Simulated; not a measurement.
## CF₄: geometry relaxation

- system: CF₄, SMILES FC(F)(F)F
- method: wB97X-V/def2-SVP, RKS

The geometry comes from this level: PBE0-D4/def2-TZVP. Figures and captions count atoms from 1; the log counts them from 0 in places.

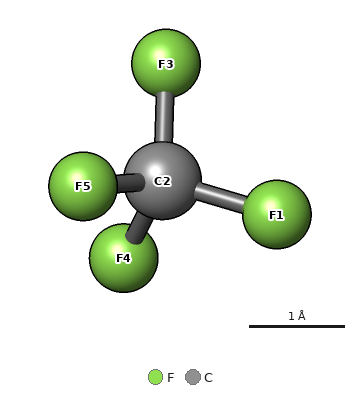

*The input geometry (ball-and-stick view, seen at a tilt; atoms are numbered from 1 in the order of the input).*

Bond lengths as drawn: C–F 1.32 Å.

The input
```yaml
crystal:
  periodic: [false, false, false]
  atoms:
    - symbol: F
      position_ang: [-0.850100, 0.025300, 0.989500]
    - symbol: C
      position_ang: [0.010000, -0.014700, -0.008300]
    - symbol: F
      position_ang: [1.157500, -0.501300, 0.420100]
    - symbol: F
      position_ang: [-0.464000, -0.786000, -0.966200]
    - symbol: F
      position_ang: [0.196600, 1.203000, -0.476700]
basis:
  gaussian: {orbitals: def2-SVP}
hamiltonian: {xc: {name: wB97X-V}}
relax: {}
```

Run on 1 thread of Arm Neoverse V2, 112 GiB of memory available, shared host.

Command:
```bash
dft run molecule.yaml --threads 1 --pin off --max-ram 3480MiB --events-out events.jsonl --progress --plain --runs-dir runs
```

Log
```
The last accepted step is kept in runs//last_step.txt (removed where the run ends without a failure and the disk answers)
Functional definition: wB97X-V
  name "wB97X-V"
  parameter omega = 0.3/bohr
  parameter cx = 0.167
  parameter cx1 = 0.603
  parameter cx2 = 1.194
  parameter css0 = 0.556
  parameter css1 = -0.257
  parameter cos0 = 1.219
  parameter cos1 = -1.850
  parameter b = 6.0
  parameter c = 0.01
  exchange = spin_sum(e_x_unif_sr(omega)*poly(b97_u_x, 1 - cx, cx1, cx2)) + cx*exact_x_sr(omega) + exact_x_lr(omega)
  correlation = spin_sum(e_c_pw_same_spin*poly(b97_u_same, css0, css1))
      + integral(e_c_pw_opposite_spin*poly(b97_u_opposite, cos0, cos1)) + vv10(b, c)
729 factors; integrals over basis functions are off by at most 2.2e-4 eV
166 factors; integrals over basis functions are off by at most 3.9e-7 eV
mean field evaluation 1: about -11887.8652 eV, gradient 4.9e1 eV
mean field evaluation 2: about -11888.2508 eV, gradient 5.1e1 eV
mean field evaluation 4: about -11891.8180 eV, gradient 5.1e-1 eV
mean field evaluation 8: about -11891.8454 eV, gradient 1.7e-3 eV
mean field -11891.84541316 eV, -437.0172583514 hartree, gradient 1.3e-5 eV, S^2 0.000000; 0 other end points of the search recorded, 0 dependent functions left out
the calculation of the forces begins
reference -11891.84541261 eV, -437.0172583312 hartree; 21, 21 occupied and 49, 49 virtual orbitals, 729 factors
relax step   1: F+E_penalty+E_count = -11891.84541316 eV  Δ(F+E_penalty+E_count) = +0.000e0 eV  max|allowed force component| = 1.394e-1 eV/Å  Δτ_max = 0.0000 Å  (22 SCF iters, accepted)
these checks for a lower state are left out or cut short: starts, cluster_reference, orbital_swaps, neighbouring_geometries, increment
729 factors; integrals over basis functions are off by at most 2.2e-4 eV
166 factors; integrals over basis functions are off by at most 3.9e-7 eV
mean field evaluation 16: about -11891.8461 eV, gradient 1.2e-4 eV
mean field -11891.84605612 eV, -437.0172819795 hartree, gradient 1.9e-5 eV, S^2 0.000000; 0 other end points of the search recorded, 0 dependent functions left out
the calculation of the forces begins
reference -11891.84605557 eV, -437.0172819594 hartree; 21, 21 occupied and 49, 49 virtual orbitals, 729 factors
relax step   2: F+E_penalty+E_count = -11891.84605612 eV  Δ(F+E_penalty+E_count) = -6.430e-4 eV  max|allowed force component| = 4.800e-2 eV/Å  Δτ_max = 0.0016 Å  (21 SCF iters, accepted)
these checks for a lower state are left out or cut short: starts, cluster_reference, orbital_swaps, neighbouring_geometries, increment
729 factors; integrals over basis functions are off by at most 2.2e-4 eV
166 factors; integrals over basis functions are off by at most 3.9e-7 eV
mean field -11891.84614239 eV, -437.0172851500 hartree, gradient 9.2e-6 eV, S^2 0.000000; 0 other end points of the search recorded, 0 dependent functions left out
the calculation of the forces begins
reference -11891.84614184 eV, -437.0172851298 hartree; 21, 21 occupied and 49, 49 virtual orbitals, 729 factors
relax step   3: F+E_penalty+E_count = -11891.84614239 eV  Δ(F+E_penalty+E_count) = -8.627e-5 eV  max|allowed force component| = 3.281e-4 eV/Å  Δτ_max = 0.0008 Å  (21 SCF iters, accepted)
729 factors; integrals over basis functions are off by at most 2.2e-4 eV
166 factors; integrals over basis functions are off by at most 3.9e-7 eV
mean field evaluation 32: about -11891.8193 eV, gradient 6.9e-2 eV
```

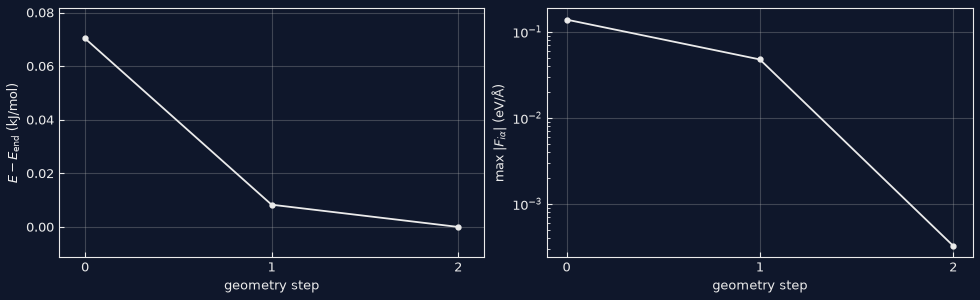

*Progress of the relaxation, step by step (the first geometry is step 0 here and step 1 in the log).*

No atom moves by more than 0.005 Å after the best rigid fit. After 2 geometry steps the energy has fallen by 0.07 kJ/mol. The largest force component goes from 0.14 to 0.00033 eV/Å.

```
mean field -11891.84614239 eV, -437.0172851500 hartree, gradient 9.2e-6 eV, S^2 0.000000; 1 other end points of the search recorded, 0 dependent functions left out
the calculation of the forces begins
reference -11891.84614184 eV, -437.0172851298 hartree; 21, 21 occupied and 49, 49 virtual orbitals, 729 factors
Total energy: -11891.84614184 eV, -437.0172851298 hartree
Atom 0 at    -0.851695     0.025408     0.991339 Å, force    -0.000228     0.000057     0.000257 eV/Å
Atom 1 at     0.010000    -0.014737    -0.008317 Å, force     0.000030    -0.000223    -0.000224 eV/Å
Atom 2 at     1.159625    -0.502186     0.420877 Å, force     0.000200    -0.000080     0.000073 eV/Å
Atom 3 at    -0.464867    -0.787421    -0.967966 Å, force    -0.000035    -0.000083    -0.000052 eV/Å
Atom 4 at     0.196937     1.205236    -0.477533 Å, force     0.000032     0.000328    -0.000054 eV/Å
Dipole moment:    -0.000001     0.000007     0.000008 e Å
```

Trajectory as extended XYZ (Å, eV, eV/Å), 3 frames, from step=1 to step=3
```
5
Properties=species:S:1:pos:R:3:forces:R:3 step=1 energy=-11891.84541
F    -0.8501    0.0253    0.9895   -0.0988   0.0055   0.1146
C     0.0100   -0.0147   -0.0083    0.0001  -0.0026  -0.0018
F     1.1575   -0.5013    0.4201    0.1311  -0.0550   0.0488
F    -0.4640   -0.7860   -0.9662   -0.0537  -0.0872  -0.1087
F     0.1966    1.2030   -0.4767    0.0212   0.1394  -0.0529
5
Properties=species:S:1:pos:R:3:forces:R:3 step=2 energy=-11891.84606
F    -0.8511    0.0254    0.9907   -0.0340   0.0019   0.0394
C     0.0100   -0.0147   -0.0083    0.0001  -0.0013  -0.0010
F     1.1589   -0.5019    0.4206    0.0449  -0.0189   0.0167
F    -0.4646   -0.7869   -0.9674   -0.0183  -0.0297  -0.0369
F     0.1968    1.2045   -0.4772    0.0073   0.0480  -0.0182
5
Properties=species:S:1:pos:R:3:forces:R:3 step=3 energy=-11891.84614
F    -0.8517    0.0254    0.9913   -0.0002   0.0001   0.0003
C     0.0100   -0.0147   -0.0083    0.0000  -0.0002  -0.0002
F     1.1596   -0.5022    0.4209    0.0002  -0.0001   0.0001
F    -0.4649   -0.7874   -0.9680    0.0000  -0.0001  -0.0001
F     0.1969    1.2052   -0.4775    0.0000   0.0003  -0.0001
```

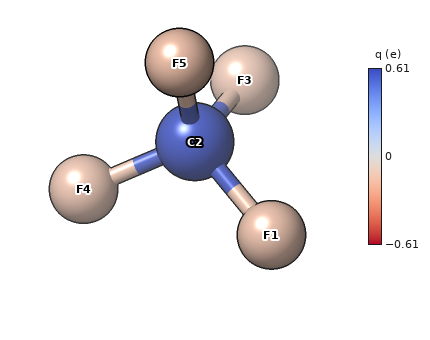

*Mulliken charges, as the colour of each atom (ball-and-stick view, seen at a tilt; atoms are numbered from 1 in the order of the input).*

By element: F −0.14 and C +0.58 e.

Summary

- outcome: converged
- total energy: −437.017285 hartree
- basis functions: 70
- largest force: 0.000 eV/Å
- SCF solution under orbital rotations: stable
- dipole moment: 0.00 D
- wall time: 21 s
- peak memory: 0.18 GiB
